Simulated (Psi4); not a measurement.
# wB97X/6-31G(d) (spherical functions) run of C3H6O2 (methyl acetate)

Aim: the vertical singlet–triplet gap of C3H6O2 (methyl acetate) at wB97X/6-31G* (spherical functions), from 2 runs. 

The calculation is run with Psi4 1.11.

### 1 Starting point

The species is C3H6O2 (11 atoms), meant as a singlet with charge 0. As SMILES, `COC(C)=O`. Geometry: relaxed at PBE0-D4/def2-TZVP. This is one conformer, not always the lowest.

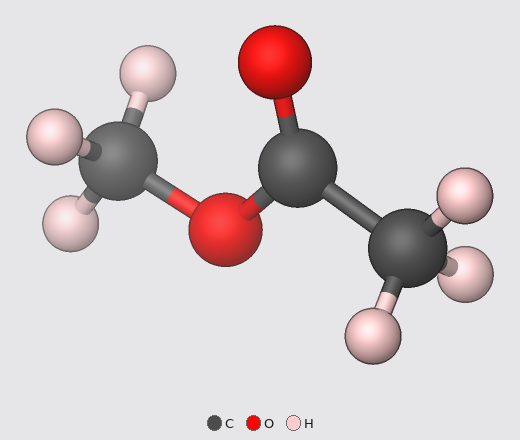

Viewed from a chosen angle; carbon dark grey, oxygen red, hydrogen pink.

### 2 Energy and forces at wB97X/6-31G(d) (spherical functions)

Input file job.py:

```python
import psi4

psi4.set_memory('1600 MB')
psi4.set_num_threads(1)
psi4.set_output_file('c3h6o2.out', False)

mol = psi4.geometry("""
C     -1.440600     0.996700     0.557900
O     -0.644700    -0.165700     0.353700
C      0.525400     0.044800    -0.267200
C      1.284800    -1.235300    -0.432100
O      0.892500     1.128500    -0.632400
H     -0.908700     1.724200     1.172600
H     -1.693000     1.462600    -0.395700
H     -2.340700     0.656000     1.064800
H      1.477000    -1.681300     0.545500
H      2.223600    -1.037600    -0.942800
H      0.689800    -1.949800    -1.003900
symmetry c1
no_reorient
no_com
""")

psi4.set_options({
    'reference': 'rks',
    'puream': True,
    'e_convergence': 1e-09,
    'd_convergence': 1e-08,
    'scf_type': 'pk',
    'dft_radial_points': 99,
    'dft_spherical_points': 590,
})

e_tot = psi4.gradient("wb97x/6-31G*", molecule=mol)
print('gradient / Eh bohr^-1')
print(e_tot.np.round(6))
```

Started as:

```sh
$ python job.py
```

c3h6o2.out:

```text
[...]
  Running in c1 symmetry.
[...]
  Nuclear repulsion =  182.525134968846999
[...]
  Multiplicity = 1
[...]
  Nalpha       = 20
  Nbeta        = 20
[...]
    Number of basis functions: 82
[...]
   @RKS iter   1:  -268.13564437369905   -6.50719e-01   7.89194e-03 ADIIS/DIIS
[...]
   @RKS iter  13:  -268.31568648648300   -3.97904e-13   2.34814e-09 DIIS
[...]
    Orbital Energies [Eh]
    ---------------------
    Doubly Occupied:
       1A    -19.253683     2A    -19.195735     3A    -10.393543
       4A    -10.312366     5A    -10.267333     6A     -1.234033
       7A     -1.138870     8A     -0.898471     9A     -0.826847
      10A     -0.681287    11A     -0.611252    12A     -0.604122
      13A     -0.585197    14A     -0.539743    15A     -0.525434
      16A     -0.505156    17A     -0.471618    18A     -0.458769
      19A     -0.401560    20A     -0.372502
[...]
  @RKS Final Energy:  -268.31568648648300
   => Energetics <=
    Nuclear Repulsion Energy =            182.5251349688469986
    One-Electron Energy =                -726.5339962817474770
    Two-Electron Energy =                 300.6645454250223679
    DFT Exchange-Correlation Energy =     -24.9713705986048247
    Empirical Dispersion Energy =           0.0000000000000000
    VV10 Nonlocal Energy =                  0.0000000000000000
    Total Energy =                       -268.3156864864830027
[...]
 Multipole Moments:
 ------------------------------------------------------------------------------------
     Multipole            Electronic (a.u.)      Nuclear  (a.u.)        Total (a.u.)
 ------------------------------------------------------------------------------------
 L = 1.  Multiply by 2.5417464519 to convert [e a0] to [Debye]
 Dipole X            :         -7.2999978            6.8937209           -0.4062769
 Dipole Y            :        -11.2995423           10.7973282           -0.5022141
 Dipole Z            :          5.2727368           -4.9841527            0.2885842
 Magnitude           :                                                    0.7075032
[...]
  -Total Gradient:
     Atom            X                  Y                   Z
    ------   -----------------  -----------------  -----------------
       1       -0.000036981495    -0.000859651367     0.000210777690
       2        0.003493368134     0.003194682274    -0.002294063707
       3        0.001834854409     0.005229537472    -0.001775755624
       4       -0.000759847430     0.003572487623    -0.000215705891
       5       -0.003545646267    -0.011583022428     0.003712603604
       6       -0.000909542287    -0.001107411136    -0.000977948662
       7        0.000347748824    -0.000679431488     0.001524705345
       8        0.001432411839     0.000665790903    -0.000836432631
       9       -0.000598346614     0.000771763935    -0.001465463734
      10       -0.001907219469    -0.000354921130     0.001031403364
      11        0.000685126692     0.001186003363     0.001062961346
[...]
```

On the terminal:

```text
gradient / Eh bohr^-1
[[-3.7000e-05 -8.6000e-04  2.1100e-04]
 [ 3.4930e-03  3.1950e-03 -2.2940e-03]
 [ 1.8350e-03  5.2300e-03 -1.7760e-03]
 [-7.6000e-04  3.5720e-03 -2.1600e-04]
 [-3.5460e-03 -1.1583e-02  3.7130e-03]
 [-9.1000e-04 -1.1070e-03 -9.7800e-04]
 [ 3.4800e-04 -6.7900e-04  1.5250e-03]
 [ 1.4320e-03  6.6600e-04 -8.3600e-04]
 [-5.9800e-04  7.7200e-04 -1.4650e-03]
 [-1.9070e-03 -3.5500e-04  1.0310e-03]
 [ 6.8500e-04  1.1860e-03  1.0630e-03]]
```

Run time: 45 s. Hardware: 1 thread of Intel Xeon Platinum 8259CL at 2.50GHz (Skylake/Cascade Lake), shared host; peak memory 0.98 GiB.

### 3 The triplet, same level

Input file c3h6o2.json:

```json
{
  "schema_name": "qcschema_input",
  "schema_version": 1,
  "molecule": {
    "schema_name": "qcschema_molecule",
    "schema_version": 2,
    "symbols": ["C", "O", "C", "C", "O", "H", "H", "H", "H", "H", "H"],
    "geometry": [-2.72233946, 1.88349003, 1.0542782, -1.21830643, -0.31312762, 0.66839613, 0.99286211, 0.08465973, -0.50493482, 2.42792012, -2.33437868, -0.81655066, 1.68658057, 2.13255593, -1.1950628, -1.71719413, 3.25826578, 2.21589285, -3.19930633, 2.76391343, -0.74776463, -4.42328194, 1.23966034, 2.01218038, 2.79112549, -3.17719653, 1.0308456, 4.20199501, -1.96077983, -1.78163379, 1.30353308, -3.684588, -1.89709606],
    "molecular_charge": 0,
    "molecular_multiplicity": 3,
    "fix_symmetry": "c1"
  },
  "driver": "gradient",
  "model": {
    "method": "wb97x",
    "basis": "6-31G*"
  },
  "keywords": {
    "reference": "uks",
    "puream": true,
    "e_convergence": 1e-09,
    "d_convergence": 1e-08,
    "scf_type": "pk",
    "dft_radial_points": 99,
    "dft_spherical_points": 590,
    "maxiter": 200
  }
}
```

Started as:

```sh
$ psi4 --qcschema c3h6o2.json -n 1 --memory 1600MB
```

stdout:

```text
[...]
  Running in c1 symmetry.
[...]
  Nuclear repulsion =  182.525135051953697
[...]
  Multiplicity = 3
[...]
  Nalpha       = 21
  Nbeta        = 19
[...]
    Number of basis functions: 82
[...]
   @UKS iter   1:  -267.81470422271747   -3.29779e-01   8.21397e-03 ADIIS/DIIS
[...]
   @UKS iter  27:  -268.11126449641256   -1.42677e-11   8.22268e-09 DIIS
[...]
   @S^2 Observed:                2.005665823E+00
[...]
    Orbital Energies [Eh]
    ---------------------
    Alpha Occupied:
       1A    -19.291415     2A    -19.241921     3A    -10.312485
       4A    -10.312161     5A    -10.269378     6A     -1.270482
       7A     -1.174522     8A     -0.891728     9A     -0.822235
      10A     -0.691605    11A     -0.647602    12A     -0.617607
      13A     -0.614040    14A     -0.546477    15A     -0.545827
      16A     -0.504598    17A     -0.504291    18A     -0.469768
      19A     -0.452410    20A     -0.422343    21A     -0.169071
    Alpha Virtual:
      22A      0.204074    23A      0.221723    24A      0.239062
      25A      0.258530    26A      0.261197    27A      0.273769
[...]
  @UKS Final Energy:  -268.11126449641256
   => Energetics <=
    Nuclear Repulsion Energy =            182.5251350519536970
    One-Electron Energy =                -726.1604558938381615
    Two-Electron Energy =                 300.5137679388484457
    DFT Exchange-Correlation Energy =     -24.9897115933765548
    Empirical Dispersion Energy =           0.0000000000000000
    VV10 Nonlocal Energy =                  0.0000000000000000
    Total Energy =                       -268.1112644964125593
[...]
 Multipole Moments:
 ------------------------------------------------------------------------------------
     Multipole            Electronic (a.u.)      Nuclear  (a.u.)        Total (a.u.)
 ------------------------------------------------------------------------------------
 L = 1.  Multiply by 2.5417464519 to convert [e a0] to [Debye]
 Dipole X            :          0.8892438           -1.1131248           -0.2238810
 Dipole Y            :          1.7661551           -1.7012792            0.0648759
 Dipole Z            :         -0.7447519            0.8462131            0.1014612
 Magnitude           :                                                    0.2542163
[...]
  -Total Gradient:
     Atom            X                  Y                   Z
    ------   -----------------  -----------------  -----------------
       1       -0.004111296826     0.007669857359     0.000811451844
       2        0.044621536814    -0.008812102553    -0.020915330149
       3        0.026021097737     0.186221257017    -0.043873715571
       4       -0.003850637122    -0.013841833071     0.003994540680
       5       -0.059994685675    -0.176352052596     0.059508845626
       6       -0.000426882184    -0.003170105468    -0.003969256531
       7        0.003254996222    -0.001934201237     0.003379446918
       8        0.001923240683    -0.000733199110    -0.000847191264
       9       -0.004041393414     0.002756274372    -0.005385400827
      10       -0.004915674614     0.003898456924     0.001848237052
      11        0.001553756269     0.004364962649     0.005420930545
[...]
```

Wall time 1.7 min (1 thread of Intel Xeon Platinum 8259CL at 2.50GHz (Skylake/Cascade Lake), shared host); peak memory 0.98 GiB.

### 4 What came out

Level: wB97X/6-31G* (spherical functions).

| quantity | value |
| --- | --- |
| singlet: total energy | -268.31569 Eh |
| singlet: dipole moment | 1.80 D |
| singlet: HOMO energy | -10.14 eV |
| singlet: LUMO energy | 3.16 eV |
| singlet: HOMO–LUMO gap | 13.30 eV |
| singlet: largest force on an atom | 0.652 eV/Å |
| triplet: total energy | -268.11126 Eh |
| triplet: dipole moment | 0.65 D |
| triplet: HOMO energy (highest over α and β) | -4.60 eV |
| triplet: LUMO energy (lowest over α and β) | -2.45 eV |
| triplet: ⟨S²⟩ | 2.006 |
| triplet: largest force on an atom | 10.056 eV/Å |
| vertical energy of the triplet above the singlet | 5.563 eV |

At this shape the triplet lies 5.56 eV (537 kJ/mol) above the singlet. The largest force (singlet) is 0.65 eV/Å: the shape isn't a stationary point for this species at this level.
